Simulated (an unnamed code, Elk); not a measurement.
# Bonding as seen by X-rays: CdPb2

The structure of CdPb2 used here is made up (a known structure type with other elements) and was relaxed beforehand with PBE. The aim is the Fourier transform of its all-electron density, F(hkl), set beside the sum over free spherical atoms that refinements use.

Program: Elk 11.2.3 (patched build). Level of theory: DFT, PBE, all-electron APW+lo, Dirac cores, scalar-relativistic bands, static density, no spin. Results are calculated unless marked as measured.

The structure was built from a prototype and need not be the compound's stable phase.

## 1. Set-up

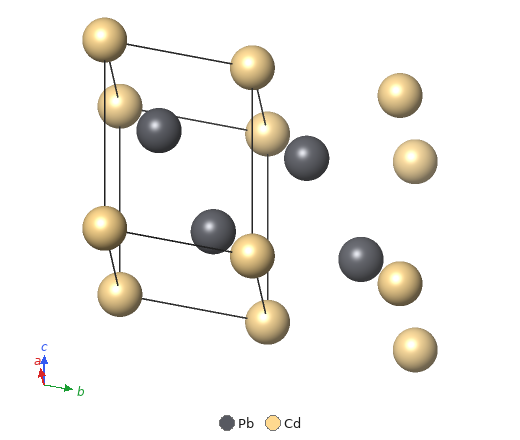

Start, viewed from a free direction; lead dark grey, cadmium orange. 1×2×1 cells are drawn. Some periodic images of atoms are drawn too.

Coordinates:

```cif
data_structure
_symmetry_space_group_name_H-M 'P 1'
_symmetry_Int_Tables_number 1
_cell_length_a 4.4135
_cell_length_b 4.4135
_cell_length_c 5.6048
_cell_angle_alpha 90.000
_cell_angle_beta 90.000
_cell_angle_gamma 120.000
_cell_volume 94.55
loop_
_atom_site_label
_atom_site_type_symbol
_atom_site_fract_x
_atom_site_fract_y
_atom_site_fract_z
_atom_site_occupancy
Pb1 Pb 0.33333 0.66667 0.31460 1
Pb2 Pb 0.66667 0.33333 0.68540 1
Cd3 Cd 0.00000 0.00000 0.00000 1
```

## 2. Ground state and structure factors

An all-electron density is needed, since X-rays see the cores too. Task 0 finds the density and task 195 Fourier-transforms it; tshift is off so that phases refer to the origin typed.

Input file elk.in:

```
tasks
  0
  195

xctype
  20

spinpol
  .false.

rgkmax
  7.0

gmaxvr
  14.0

lmaxo
  7

lmaxapw
  8

swidth
  0.002

tshift
  .false.

ramdisk
  .false.

hmaxvr
  5.5

maxscl
  120

epspot
  1e-06

sppath
  './'

avec
  8.34030575880 0.00000000000 0.00000000000
  -4.17015287940 7.22291666245 -0.00000000000
  0.00000000000 -0.00000000000 10.59149646201

atoms
  2
  'Pb.in'
  2
  0.3333333333 0.6666666667 0.3145967656   0.000000 0.000000 0.000000
  0.6666666667 0.3333333333 0.6854032344   0.000000 0.000000 0.000000
  'Cd.in'
  1
  -0.0000000000 -0.0000000000 0.0000000000   0.000000 0.000000 0.000000

ngridk
  6 6 4
```

On the command line:

```
$ OMP_NUM_THREADS=4 elk
```

Numbers of over 12 decimals in the logs are rounded to 6 here.

The log of the run:

```text
┌─────────────────────────┐
│ Elk code version 11.2.3 │
└─────────────────────────┘

All units are atomic (Hartree, Bohr, etc.)

┌─────────────────────────────────────────────────┐
│ Ground-state run starting from atomic densities │
└─────────────────────────────────────────────────┘

Lattice vectors :
   8.340305759       0.000000000       0.000000000
  -4.170152879       7.222916662      -0.000000000
   0.000000000      -0.000000000       10.59149646

Reciprocal lattice vectors :
  0.7533519141      0.4349479304       0.000000000
  -0.000000000      0.8698958607       0.000000000
  -0.000000000       0.000000000      0.5932292316

Unit cell volume      :    638.0458699
Brillouin zone volume :   0.3887654871

Muffin-tin inner radius fraction :   0.1000000000E-01

Nuclei treated as point charges

Species : 1 (Pb)
 parameters loaded from : Pb.in
 name : lead
 nuclear charge    :   -82.00000000
 electronic charge :    82.00000000
 atomic mass :    377702.4943
 muffin-tin radius :    2.800000000
 number of radial points in muffin-tin :   1393
 inner part over the whole radius :   0.9993555083E-02
 number on inner part of muffin-tin    :   1001
 approximate nuclear radius :   0.1047603524E-03
 number of mesh points to nuclear radius :    525
 atomic positions (lattice), magnetic fields (Cartesian) :
  1 :   0.33333333 -0.33333333  0.31459677    0.00000000  0.00000000  0.00000000
  2 :  -0.33333333  0.33333333 -0.31459677    0.00000000  0.00000000  0.00000000

Species : 2 (Cd)
 parameters loaded from : Cd.in
 name : cadmium
 nuclear charge    :   -48.00000000
 electronic charge :    48.00000000
 atomic mass :    204912.7176
 muffin-tin radius :    2.600000000
 number of radial points in muffin-tin :   1193
 inner part over the whole radius :   0.9972693929E-02
 number on inner part of muffin-tin    :    850
 approximate nuclear radius :   0.8708852602E-04
 number of mesh points to nuclear radius :    426
 atomic positions (lattice), magnetic fields (Cartesian) :
  1 :   0.00000000  0.00000000  0.00000000    0.00000000  0.00000000  0.00000000

Total number of atoms per unit cell :    3
Total muffin-tin volume :    257.5268218
 ratio of muffin-tin to unit cell volume :   0.4036180374

Spin treatment :
 spin-unpolarised

Number of Bravais lattice symmetries :   24
Number of crystal symmetries         :   12
Crystal has inversion symmetry
Real symmetric eigensolver will be used

k-point grid :      6     6     4
k-point offset :    0.000000000       0.000000000       0.000000000
k-point set is reduced with full crystal symmetry group
Total number of k-points :       24

Muffin-tin radius times maximum |G+k| :    7.000000000
 using average radius
Maximum |G+k| for APW functions       :    2.560975610
Maximum (1/2)|G+k|²                   :    3.279298037
Maximum |G| for potential and density :    14.00000000
Constant for pseudocharge density :   10
 order of it for each species :   17  17
 order of it for pair densities of each species (exact exchange by exxq0 0: 18) :   10   8
Radial integration step length :    1

G-vector grid sizes :     40    40    48
Number of G-vectors :    29537

Maximum angular momentum used for
 APW functions            :    8
 outer part of muffin-tin :    7
 inner part of muffin-tin :    2

Total nuclear charge    :   -212.0000000
Total core charge       :    166.0000000
Total valence charge    :    46.00000000
Total excess charge     :    0.000000000
Total electronic charge :    212.0000000

Effective Wigner radius, rₛ :   0.8956585524

Number of empty states         :     12
Total number of valence states :     36
Total number of core states    :    166

Third-order local-orbitals added for an l without core states : T
Total number of local-orbitals :     47

Exchange-correlation functional :     20     0     0
 Perdew-Burke-Ernzerhof, Phys. Rev. Lett. 77, 3865 (1996)
 gradient requirement :    1
 generalised gradient approximation (GGA)

Smearing type :    3
 Fermi-Dirac
Smearing width :   0.2000000000E-02
[...]
electron entropic           :    -0.57442921420422E-03
 total energy                :     -47454.239052160

Density of states at Fermi energy :    41.52834464
 (states/Hartree/unit cell)

Estimated indirect band gap :   0.4499665892E-02
 from k-point 22 to k-point 6
Estimated direct band gap   :   0.2032665937E-01
 at k-point 9

Charges :
 core                        :    166.0000000
 valence                     :    46.00000000
 interstitial                :    4.889103405
 muffin-tins (core leakage)
  species : 1 (Pb)
   atom 1                    :    80.30391990     (  0.1222075658E-02)
   atom 2                    :    80.30391990     (  0.1222075658E-02)
  species : 2 (Cd)
   atom 1                    :    46.50305680     (  0.2502436825E-03)
 total in muffin-tins        :    207.1108966
 total calculated charge     :    211.9974102
 total charge                :    212.0000000
 error                       :   0.2589827981E-02

RMS change in Kohn-Sham potential (target) :   0.1315522212     (  0.1000000000E-05)
Absolute change in total energy (target)   :   0.3147408955     (  0.1000000000E-03)

[... loops 3 to 14 left out ...]

┌──────────────────┐
│ Loop number : 15 │
└──────────────────┘

Energies :
 Fermi                       :     0.171058
 sum of occupied eigenvalues :     -29260.295336418
 electron kinetic            :      54607.519312946
 core electron kinetic       :      54162.616985428
 Coulomb                     :     -101125.42350727
 Coulomb potential           :     -82644.140931617
 nuclear-nuclear             :     -3673.4852891761
 electron-nuclear            :     -112324.34323303
 Hartree                     :      14872.405014931
 Madelung                    :     -59803.353041465
 xc potential                :     -1223.6737177459
 exchange                    :     -922.73052873240
 correlation                 :     -12.663151841461
 electron entropic           :    -0.64777397559618E-03
 total energy                :     -47453.298522676

Density of states at Fermi energy :    48.36848410
 (states/Hartree/unit cell)

Estimated indirect band gap :   0.3703463663E-02
 from k-point 13 to k-point 6
Estimated direct band gap   :   0.1973926757E-01
 at k-point 9

Charges :
 core                        :    166.0000000
 valence                     :    46.00000000
 interstitial                :    4.739978158
 muffin-tins (core leakage)
  species : 1 (Pb)
[...]
species : 2 (Cd)
[...]
total in muffin-tins        :    207.2600218
 total calculated charge     :    211.9975090
 total charge                :    212.0000000
 error                       :   0.2490998878E-02

RMS change in Kohn-Sham potential (target) :   0.9602691850E-07 (  0.1000000000E-05)
Absolute change in total energy (target)   :   0.8371505828E-04 (  0.1000000000E-03)

Convergence targets achieved

┌──────────────────┐
│ Loop number : 16 │
└──────────────────┘

Energies :
 Fermi                       :     0.171058
 sum of occupied eigenvalues :     -29260.295345417
 electron kinetic            :      54607.519304129
 core electron kinetic       :      54162.616976977
 Coulomb                     :     -101125.42350634
 Coulomb potential           :     -82644.140930999
 nuclear-nuclear             :     -3673.4852891761
 electron-nuclear            :     -112324.34323152
 Hartree                     :      14872.405014363
 Madelung                    :     -59803.353040837
 xc potential                :     -1223.6737185476
 exchange                    :     -922.73052873471
 correlation                 :     -12.663151844970
 electron entropic           :    -0.64777416176894E-03
 total energy                :     -47453.298530561

Density of states at Fermi energy :    48.36850277
 (states/Hartree/unit cell)

Estimated indirect band gap :   0.3703460561E-02
 from k-point 13 to k-point 6
Estimated direct band gap   :   0.1973927017E-01
 at k-point 9

Charges :
 core                        :    166.0000000
 valence                     :    46.00000000
 interstitial                :    4.739978222
 muffin-tins (core leakage)
  species : 1 (Pb)
   atom 1                    :    80.32661424     (  0.1180137362E-02)
   atom 2                    :    80.32661424     (  0.1180137362E-02)
  species : 2 (Cd)
   atom 1                    :    46.60679329     (  0.2406414612E-03)
 total in muffin-tins        :    207.2600218
 total calculated charge     :    211.9975090
 total charge                :    212.0000000
 error                       :   0.2490998787E-02

┌──────────────────────────────┐
│ Self-consistent loop stopped │
└──────────────────────────────┘

Warning : core states of species 1 leak from the muffin-tin :   0.1180137362E-02

Warning : core states of species 2 leak from the muffin-tin :   0.2406414612E-03

Wrote STATE.OUT
```

Elapsed: 24 s, on 4 threads of Arm Neoverse V1, shared host; peak memory 0.17 GiB; 57 s of CPU time.

SFACRHO.OUT:

```text

h k l indices transformed by vhmat matrix:
   1.000000000       0.000000000       0.000000000    
   0.000000000       1.000000000       0.000000000    
   0.000000000       0.000000000       1.000000000    

      h      k      l  multipl.   |H|            Re(F)            Im(F)           |F|

      0      0      0      1   0.0000000       212.00000      0.40536718E-16   212.00000    
      0      0     -1      2  0.59322923      -16.515733     -0.17697884E-13   16.515733    
      0     -1      0      6  0.86989586      -32.139042      0.21881978E-17   32.139042    
      1     -1     -1      6   1.0529196      -45.860788      0.35429099E-13   45.860788    
      1     -1      1      6   1.0529196       186.08018     -0.65324514E-13   186.08018    
      0      0     -2      2   1.1864585      -57.913315     -0.35428026E-13   57.913315    
      1     -1      2      6   1.4711908     -0.93968202      0.35417628E-13  0.93968202    
      0     -1      2      6   1.4711908       169.26268      0.14004215E-16   169.26268    
     -1      2      0      6   1.5067038       171.87246      0.59951499E-13   171.87246    
     -1      2     -1     12   1.6192830      -15.836159     -0.35418535E-13   15.836159    
      2      0      0      6   1.7397917      -29.325384      0.53121143E-13   29.325384    
      0      0     -3      2   1.7796877       155.19698      0.53088580E-13   155.19698    
      0     -2      1      6   1.8381502       160.44448      0.90120313E-17   160.44448    
      2     -2      1      6   1.8381502      -41.483995      0.70804481E-13   41.483995    
     -1      2     -2     12   1.9177696      -52.302129     -0.70861765E-13   52.302129    
      0      1     -3      6   1.9809107       12.347535     -0.17760132E-13   12.347535    
     -1      1     -3      6   1.9809107      -61.777066     -0.75301118E-13   61.777066    
      2     -2      2      6   2.1058392       150.09049     -0.10627131E-12   150.09049
```

Elk indexes on the primitive cell of elk.in and gives |H| = 4π sin θ/λ in inverse bohr. Below, one row stands for each form hkl of the conventional cell (m members, Friedel mates merged), F is for one primitive cell and the density is static (no thermal factor). Free-atom factors are Waasmaier and Kirfel's, and R is Σm||F|−|F'||/Σm|F|.

```csv
hkl,m,sin θ/λ (Å⁻¹),"abs F, DFT",neutral atoms,diff.
001,2,0.089,16.516,16.536,-0.021
100,6,0.131,32.139,32.148,-0.009
101,6,0.158,45.861,45.868,-0.007
011,6,0.158,186.080,186.330,-0.250
002,2,0.178,57.913,57.924,-0.011
012,6,0.221,0.940,0.869,+0.071
102,6,0.221,169.263,169.554,-0.291
110,6,0.227,171.873,172.125,-0.252
111,12,0.243,15.836,15.768,+0.068
200,6,0.262,29.325,29.271,+0.054
003,2,0.268,155.197,155.396,-0.199
201,6,0.276,160.445,160.602,-0.157
021,6,0.276,41.484,41.431,+0.053
112,12,0.288,52.302,52.260,+0.042
```

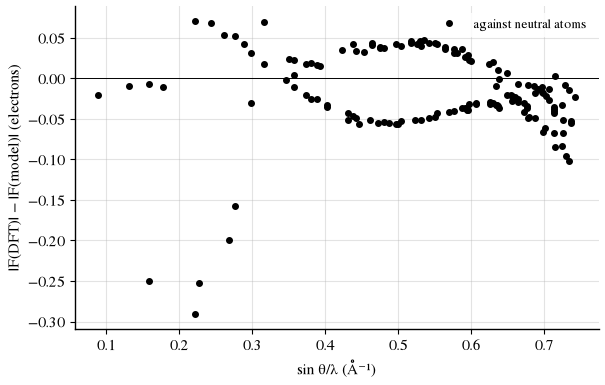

Difference between the calculated structure factors and the independent-atom ones.

## 3. The highest occupied states alone

An energy window below the Fermi level keeps the highest occupied states, to see at which angles they scatter; shallow core shells can lie inside it and anion s states outside. No new self-consistency is needed.

elk.in, as its differences from that of step 2:

```diff
@@ -1,3 +1,2 @@
 tasks
-  0
   195
@@ -40,2 +39,5 @@
 
+wsfac
+  -0.196430 0.471060
+
 sppath
```

On the command line:

```
$ OMP_NUM_THREADS=4 elk
```

The log of the run:

```text
┌─────────────────────────────────┐
│ Elk code version 11.2.3 started │
└─────────────────────────────────┘

Info(readinput): the functional depends on the density's gradient
 muffin-tin radial points multiplied by    2.00000
 (not where nrmtscf is given)

┌────────────────────┐
│ Current task : 195 │
└────────────────────┘

Info(sfacrho): density structure factors written to SFACRHO.OUT

 Energy window :  -0.1964300000      0.4710600000

┌──────────────────┐
│ Elk code stopped │
└──────────────────┘
```

The job ended after 11 s (4 threads; peak memory 0.17 GiB).

States within 10 eV below the Fermi level hold 19.71 electrons; any levels below the window count with the cores, and a count that is not whole means the window cuts a band. Their amplitudes can exceed the total, where window and core parts have opposite phase:

```csv
hkl,sin θ/λ (Å⁻¹),"abs F, window","abs F, all"
001,0.089,8.151,16.516
100,0.131,7.027,32.139
101,0.158,6.323,45.861
011,0.158,8.593,186.080
002,0.178,5.840,57.913
012,0.221,4.949,0.940
102,0.221,4.994,169.263
110,0.227,4.806,171.873
111,0.243,4.333,15.836
200,0.262,3.889,29.325
```

(Part 1 of 2 ends here.)

[Logs are printed without paths, hosts, clocks, repeated set-up lines and the standing remarks that a program may print on its own settings, such as how far it seeks lower states.]

[Hosts, paths, dates, database ids (printed as entryN), source tags and the programs' standing remarks are cut or masked in the printed files.]
